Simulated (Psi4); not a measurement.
Single-point calculation of CH₄Al

System: CH₄Al, multiplicity 2.
Method: M06-2X/def2-SVP, UKS (Psi4 1.11).

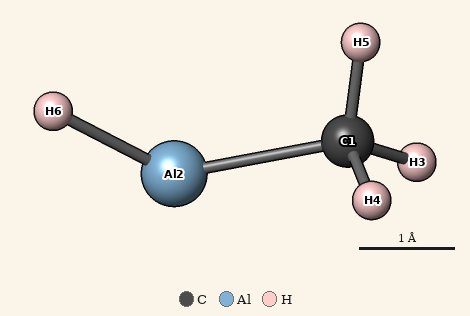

Fig. 1: The structure as given in the input (ball-and-stick view, seen at a tilt; atoms are numbered from 1 in the order of the input). Sticks mark near contacts.

**Input (input.dat)**
```
memory 1.6 GB

molecule {
  0 2
  C     -2.86501378     2.90413111    -0.80766895
  Al    -2.16978354    -0.32484392     0.79255114
  H     -1.50535583     3.35275209    -2.29582827
  H     -2.77222822     4.43216365     0.58751585
  H     -4.76513340     2.96025597    -1.61949529
  H     -4.20747522    -1.92393017     2.28600169
  units bohr
  symmetry c1
}

set basis def2-SVP
set reference uks

result, w = energy("m06-2x", return_wfn=True)
print_variables()
```

Run on 1 thread of Intel Xeon (Granite Rapids), 32 GiB of memory available, shared host.

Run as:
```bash
psi4 input.dat output.dat -n 1
```

**Log**
```
Psi4 1.11 release

   => Loading Basis Set <=

    Name: DEF2-SVP
    Role: ORBITAL
    Keyword: BASIS

         ---------------------------------------------------------
                                   SCF
                              UKS Reference
                        1 Threads,   1525 MiB Core
         ---------------------------------------------------------

  ==> Geometry <==

    Molecular point group: c1
    Full point group: C1

    Geometry (in Bohr), charge = 0, multiplicity = 2:

       Center              X                  Y                   Z               Mass
    ------------   -----------------  -----------------  -----------------  -----------------
         C           -0.394166872087     2.091000572558    -1.055089577585    12.000000000000
         AL           0.301063367913    -1.137974457442     0.545130512415    26.981538530000
         H            0.965491077913     2.539621552558    -2.543248897585     1.007825032230
         H           -0.301381312087     3.619033112558     0.340095222415     1.007825032230
         H           -2.294286492087     2.147125432558    -1.866915917585     1.007825032230
         H           -1.736628312087    -2.737060707442     2.038581062415     1.007825032230

  Running in c1 symmetry.

  Rotational constants: A =      3.57153  B =      0.38252  C =      0.36893 [cm^-1]
  Rotational constants: A = 107071.82345  B =  11467.52919  C =  11060.37673 [MHz]
  Nuclear repulsion =   44.745973764125168

  Charge       = 0
  Multiplicity = 2
  Electrons    = 23
  Nalpha       = 12
  Nbeta        = 11

  ==> Algorithm <==

  SCF Algorithm Type is DF.
  DIIS enabled.
  MOM disabled.
  Fractional occupation disabled.
  Guess Type is SAD.
  Energy threshold   = 1.00e-06
  Density threshold  = 1.00e-06
  Integral threshold = 1.00e-12

  ==> Primary Basis <==

  Basis Set: DEF2-SVP
    Blend: DEF2-SVP
    Number of shells: 26
    Number of basis functions: 52
    Number of Cartesian functions: 54
    Spherical Harmonics?: true
    Max angular momentum: 2

  ==> DFT Potential <==

   => LibXC <=

    Version 7.1.2

   => Composite Functional: M06-2X <=

    Deriv               =              1
    GGA                 =           TRUE
    Meta                =           TRUE

    Exchange Hybrid     =           TRUE
    MP2 Hybrid          =          FALSE

   => Exchange Functionals <=

    1.0000   XC_HYB_MGGA_X_M06_2X

   => Exact (HF) Exchange <=

    0.5400               HF

   => Correlation Functionals <=

    1.0000   XC_MGGA_C_M06_2X

   => LibXC Density Thresholds  <==

    XC_MGGA_C_M06_2X:  1.00E-12
    XC_HYB_MGGA_X_M06_2X:  1.00E-15

   => Molecular Quadrature <=

    Radial Scheme          =       TREUTLER
    Pruning Scheme         =           NONE
    Nuclear Scheme         =       TREUTLER

    Blocking Scheme        =         OCTREE
    BS radius alpha        =              1
    Pruning alpha          =              1
    Radial Points          =             75
    Spherical Points       =            302
    Total Points           =         130912
    Total Blocks           =           1026
    Max Points             =            256
    Max Functions          =             52
    Weights Tolerance      =       1.00E-15

   => Loading Basis Set <=

    Name: (DEF2-SVP AUX)
    Role: JKFIT
    Keyword: DF_BASIS_SCF

  ==> Integral Setup <==

  DFHelper Memory: AOs need 0.007 GiB; user supplied 0.676 GiB.
  SCF_SUBTYPE=INCORE selected. In-core MEM_DF algorithm will be used.
  Using in-core AOs.

  ==> MemDFJK: Density-Fitted J/K Matrices <==

    J tasked:                   Yes
    K tasked:                   Yes
    wK tasked:                   No
    Memory [MiB]:               692
    Algorithm:                 Core
    Schwarz Cutoff:           1E-12
    Mask sparsity (%):       0.0740
    Fitting Condition:        1E-10

   => Auxiliary Basis Set <=

  Basis Set: (DEF2-SVP AUX)
    Blend: DEF2-UNIVERSAL-JKFIT
    Number of shells: 87
    Number of basis functions: 275
    Number of Cartesian functions: 324
    Spherical Harmonics?: true
    Max angular momentum: 4

  Cached 100.0% of DFT collocation blocks in 0.441 [GiB].

  Minimum eigenvalue in the overlap matrix is 1.4413634364E-02.
  Reciprocal condition number of the overlap matrix is 2.7417191687E-03.
    Using symmetric orthogonalization.

  ==> Pre-Iterations <==

  SCF Guess: Superposition of Atomic Densities via on-the-fly atomic UHF (no occupation information).

   -------------------------
    Irrep   Nso     Nmo
   -------------------------
     A         52      52
   -------------------------
    Total      52      52
   -------------------------

  ==> Iterations <==

                           Total Energy        Delta E     RMS |[F,P]|

   @DF-UKS iter SAD:  -282.16991091911621   -2.82170e+02   0.00000e+00
   @DF-UKS iter   1:  -282.55403033304680   -3.84119e-01   1.10100e-02 ADIIS/DIIS
   @DF-UKS iter   2:  -282.54951951458236    4.51082e-03   1.04554e-02 ADIIS/DIIS
   @DF-UKS iter   3:  -282.73220926734353   -1.82690e-01   6.11592e-04 ADIIS/DIIS
   @DF-UKS iter   4:  -282.73304006722179   -8.30800e-04   8.29015e-05 DIIS
   @DF-UKS iter   5:  -282.73306694403698   -2.68768e-05   2.08452e-05 DIIS
   @DF-UKS iter   6:  -282.73306902494210   -2.08091e-06   6.58380e-06 DIIS
   @DF-UKS iter   7:  -282.73306935675481   -3.31813e-07   2.46695e-06 DIIS
   @DF-UKS iter   8:  -282.73306941127316   -5.45184e-08   8.48924e-07 DIIS
  Energy and wave function converged.

  ==> Post-Iterations <==

   Electrons on quadrature grid:
      Nalpha   =   12.0000008557 ; deviation = 8.557e-07
      Nbeta    =   11.0000006747 ; deviation = 6.747e-07
      Ntotal   =   23.0000015304 ; deviation = 1.530e-06

   @Spin Contamination Metric:   1.463479433E-03
   @S^2 Expected:                7.500000000E-01
   @S^2 Observed:                7.514634794E-01
   @S   Expected:                5.000000000E-01
   @S   Observed:                5.000000000E-01

    Orbital Energies [Eh]
    ---------------------

    Alpha Occupied:

       1A    -56.848410     2A    -10.524703     3A     -4.373441
       4A     -2.877999     5A     -2.877623     6A     -2.872175
       7A     -0.761036     8A     -0.460402     9A     -0.456837
      10A     -0.449637    11A     -0.349481    12A     -0.212767

    Alpha Virtual:

      13A     -0.030922    14A      0.066875    15A      0.113681
      16A      0.147473    17A      0.173365    18A      0.174948
      19A      0.184184    20A      0.333200    21A      0.358927
      22A      0.392429    23A      0.405227    24A      0.419989
      25A      0.443303    26A      0.522753    27A      0.529636
      28A      0.610927    29A      0.629880    30A      0.726530
      31A      0.739294    32A      0.745209    33A      0.765039
      34A      0.871334    35A      0.920631    36A      1.290391
      37A      1.295027    38A      1.589575    39A      1.591420
      40A      1.613492    41A      1.803459    42A      1.813295
      43A      1.873210    44A      1.972671    45A      1.984893
      46A      2.053718    47A      2.275937    48A      2.442384
      49A      2.456836    50A      2.685248    51A      2.937147
      52A      2.941597

    Beta Occupied:

       1A    -56.844896     2A    -10.523516     3A     -4.369804
       4A     -2.876899     5A     -2.871047     6A     -2.869155
       7A     -0.756903     8A     -0.457025     9A     -0.455034
      10A     -0.425868    11A     -0.335883

    Beta Virtual:

      12A     -0.076796    13A     -0.031028    14A      0.056173
      15A      0.100331    16A      0.120792    17A      0.168990
      18A      0.170387    19A      0.176760    20A      0.314604
      21A      0.336699    22A      0.389831    23A      0.413803
      24A      0.423978    25A      0.456567    26A      0.517049
      27A      0.523460    28A      0.613652    29A      0.632097
      30A      0.728377    31A      0.739818    32A      0.745794
      33A      0.775770    34A      0.884568    35A      0.921112
      36A      1.293191    37A      1.297270    38A      1.591809
      39A      1.601018    40A      1.624994    41A      1.803984
      42A      1.813781    43A      1.871710    44A      1.972791
      45A      1.986306    46A      2.050023    47A      2.277234
      48A      2.445093    49A      2.459230    50A      2.687152
      51A      2.939843    52A      2.943176

    Final Occupation by Irrep:
              A
    DOCC [    11 ]
    SOCC [     1 ]
    NA   [    12 ]
    NB   [    11 ]

  @DF-UKS Final Energy:  -282.73306941127316

   => Energetics <=

    Nuclear Repulsion Energy =             44.7459737641251678
    One-Electron Energy =                -479.2083325408523251
    Two-Electron Energy =                 163.8758359707418322
    DFT Exchange-Correlation Energy =     -12.1465466052878259
    Empirical Dispersion Energy =           0.0000000000000000
    VV10 Nonlocal Energy =                  0.0000000000000000
    Total Energy =                       -282.7330694112731635

  UHF NO Occupations:
  HONO-2 :   10  A 1.9997647
  HONO-1 :   11  A 1.9995459
  HONO-0 :   12  A 1.0000000
  LUNO+0 :   13  A 0.0004541
  LUNO+1 :   14  A 0.0002353
  LUNO+2 :   15  A 0.0000245
  LUNO+3 :   16  A 0.0000123

Computation Completed

Properties will be evaluated at   0.000000,   0.000000,   0.000000 [a0]

Properties computed using the SCF density matrix

 Multipole Moments:

 ------------------------------------------------------------------------------------
     Multipole            Electronic (a.u.)      Nuclear  (a.u.)        Total (a.u.)
 ------------------------------------------------------------------------------------

 L = 1.  Multiply by 2.5417464519 to convert [e a0] to [Debye]
 Dipole X            :          1.8536552           -1.8179825            0.0356727
 Dipole Y            :         -3.0866293            3.3210549            0.2344256
 Dipole Z            :          1.1369807           -1.2753293           -0.1383486
 Magnitude           :                                                    0.2745328

 ------------------------------------------------------------------------------------

	total time  =          5 seconds =       0.08 minutes

  Variable Map:
  ----------------------------------------------------------------------------
  "CURRENT ENERGY"              =>    -282.733069411273
  "CURRENT REFERENCE ENERGY"    =>    -282.733069411273
  "DD SOLVATION ENERGY"         =>       0.000000000000
  "DFT FUNCTIONAL TOTAL ENERGY" =>    -282.733069411273
  "DFT TOTAL ENERGY"            =>    -282.733069411273
  "DFT VV10 ENERGY"             =>       0.000000000000
  "DFT XC ENERGY"               =>     -12.146546605288
  "GRID ELECTRONS ALPHA"        =>      12.000000855725
  "GRID ELECTRONS BETA"         =>      11.000000674650
  "GRID ELECTRONS TOTAL"        =>      23.000001530375
  "NUCLEAR REPULSION ENERGY"    =>      44.745973764125
  "ONE-ELECTRON ENERGY"         =>    -479.208332540852
  "PCM POLARIZATION ENERGY"     =>       0.000000000000
  "PE ENERGY"                   =>       0.000000000000
  "SCF ITERATION ENERGY"        =>    -282.733069411273
  "SCF ITERATIONS"              =>       8.000000000000
  "SCF TOTAL ENERGY"            =>    -282.733069411273
  "TWO-ELECTRON ENERGY"         =>     163.875835970742
  "XC GRID RADIAL POINTS"       =>      75.000000000000
  "XC GRID SPHERICAL POINTS"    =>     302.000000000000
  "XC GRID TOTAL POINTS"        =>  130912.000000000000

  Array Variable Map:
  ----------------------------------------------------------------------------
  "CURRENT DIPOLE"              =>       0.035672715074 ... -0.138348605871 1 by 3
  "SCF DIPOLE"                  =>       0.035672715074 ... -0.138348605871 1 by 3
  "SCF TOTAL ENERGIES"          =>    -282.169910919116 ... -282.733069411273 1 by 9

    Psi4 run time: 0:00:05.15
```

**Results in brief**

| quantity | value |
| --- | --- |
| outcome | converged |
| total energy | −282.733069 hartree |
| basis functions | 52 |
| ⟨S²⟩ | 0.751 |
| dipole moment | 0.70 D |
| wall time | 6.3 s |
| peak memory | 0.66 GiB |
